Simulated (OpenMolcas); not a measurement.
# HNO (nitroxyl): RI-MP2/def2-TZVP (Cholesky decomposition)

Aim: the energy change on altering one bond length of HNO (nitroxyl) at RI-MP2/def2-TZVP (Cholesky decomposition), from 2 runs. 

Program for the calculation: OpenMolcas 26.06.

### 1 The molecule

HNO has 3 atoms, charge 0, and is taken as a singlet. SMILES: `N=O`. The shape is that of a GFN2-xTB optimisation.

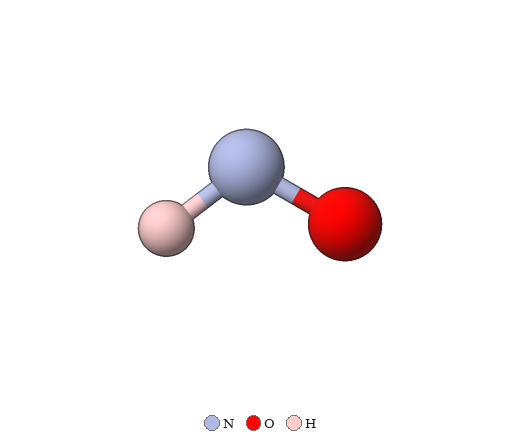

Viewed from a chosen angle; nitrogen light blue, oxygen red, hydrogen pink.

### 2 The energy at RI-MP2/def2-TZVP (Cholesky decomposition)

File input.xyz:

```xyz
3

N     -0.275940     0.297220    -0.114780
O      0.768580     0.418030     0.466150
H     -0.492640    -0.715240    -0.351380
```

File job.input:

```
&GATEWAY
 BasLib=$CurrDir
 Coord=input.xyz
 Basis=def2-TZVP
 Group=NoSym

&SEWARD
 Low

&SCF
 PrOrbitals=0

&MBPT2
 Frozen=2
```

The basis set def2-TZVP is read from a file made from the Basis Set Exchange's data (not shown).

Launch:

```bash
$ export MOLCAS_MEM=1860
$ pymolcas job.input > job.log
```

Output:

```text
--- Start Module: gateway ---
[...]
--- Stop Module: gateway /rc=_RC_ALL_IS_WELL_ ---
[...]
      Basis functions           68
[...]
--- Start Module: scf ---
[...]
       Convergence after  12 Iterations
[...]
::    Total SCF energy                               -129.8419053488
[...]
      Total spin, S                                     0.0000000000
[...]
      Total electronic charge=   16.000000
      Total            charge=   -0.000000
[...]
      Dipole Moment (debye):
      Origin of the operator (angstrom)=    0.2559    0.3266    0.1772
                   X= -8.9396E-01               Y= -1.6986E+00               Z= -6.8472E-01           Total=  2.0379E+00
      Quadrupole Moment (debye*angstrom):
[...]
--- Stop Module: scf /rc=_RC_ALL_IS_WELL_ ---
--- Start Module: mbpt2 ---
[...]
WARNING!
Default frozen orbitals as non valence orbitals is overwritten by user input.
Default values:   2
[...]
       Reference weight ( Cref**2 )         =        0.89194
::    Total MBPT2 energy                             -130.2725728775
[...]
--- Stop Module: mbpt2 /rc=_RC_ALL_IS_WELL_ ---
[...]
```

Wall time 2 s (1 thread of Arm Neoverse V2, shared host); peak memory 0.093 GiB.

### 3 The distorted shape

File input.xyz:

```xyz
3

N     -0.297604     0.196001    -0.138434
O      0.746916     0.316811     0.442496
H     -0.492640    -0.715240    -0.351380
```

File job.inp:

```
&GATEWAY
  BasLib
  $CurrDir
  Coord
  input.xyz
  Basis
  def2-TZVP
  Group
  NoSym

&SEWARD
  Low

&SCF
  PrOrbitals
  0

&MBPT2
  Frozen
  2
```

The basis set def2-TZVP is read from a file made from the Basis Set Exchange's data (not shown).

Launch:

```bash
$ export MOLCAS_MEM=1860
$ pymolcas job.inp > job.log
```

Output:

```text
--- Start Module: gateway ---
[...]
--- Stop Module: gateway /rc=_RC_ALL_IS_WELL_ ---
[...]
      Basis functions           68
[...]
--- Start Module: scf ---
[...]
       Convergence after  12 Iterations
[...]
::    Total SCF energy                               -129.8384713543
[...]
      Total spin, S                                     0.0000000000
[...]
      Total electronic charge=   16.000000
      Total            charge=   -0.000000
[...]
      Dipole Moment (debye):
      Origin of the operator (angstrom)=    0.2349    0.2287    0.1543
                   X= -9.1720E-01               Y= -1.7614E+00               Z= -7.0470E-01           Total=  2.1072E+00
      Quadrupole Moment (debye*angstrom):
[...]
--- Stop Module: scf /rc=_RC_ALL_IS_WELL_ ---
--- Start Module: mbpt2 ---
[...]
WARNING!
Default frozen orbitals as non valence orbitals is overwritten by user input.
Default values:   2
[...]
       Reference weight ( Cref**2 )         =        0.89462
::    Total MBPT2 energy                             -130.2651445508
[...]
--- Stop Module: mbpt2 /rc=_RC_ALL_IS_WELL_ ---
[...]
```

It took 2 s on 1 thread of Arm Neoverse V2, shared host; peak memory 0.093 GiB.

### 4 What came out

Level: RI-MP2/def2-TZVP (Cholesky decomposition), 2 core orbitals frozen.

| quantity | value |
| --- | --- |
| first shape: total energy | -130.27257 Eh |
| first shape: dipole moment (mean-field density) | 2.04 D |
| first shape: HOMO energy (Hartree–Fock orbitals) | -11.52 eV |
| first shape: LUMO energy (Hartree–Fock orbitals) | 2.23 eV |
| first shape: HOMO–LUMO gap (Hartree–Fock orbitals) | 13.75 eV |
| first shape: correlation energy (2 core orbitals frozen) | -430.7 mEh |
| distorted shape: total energy | -130.26514 Eh |
| distorted shape: dipole moment (mean-field density) | 2.11 D |
| distorted shape: HOMO energy (Hartree–Fock orbitals) | -11.67 eV |
| distorted shape: LUMO energy (Hartree–Fock orbitals) | 2.22 eV |
| distorted shape: HOMO–LUMO gap (Hartree–Fock orbitals) | 13.89 eV |
| distorted shape: correlation energy (2 core orbitals frozen) | -426.7 mEh |
| energy change with the N1–H3 bond shortened from 1.062 to 0.956 Å | 0.202 eV |

What this shows: With the N1–H3 bond shortened from 1.062 to 0.956 Å the energy rises by 0.20 eV (4.7 kcal/mol). The first shape isn't relaxed at this level, so the change isn't measured from a minimum. Mulliken charges (distorted shape) of the mean-field density run from -0.26 on O2 to +0.20 on H3.
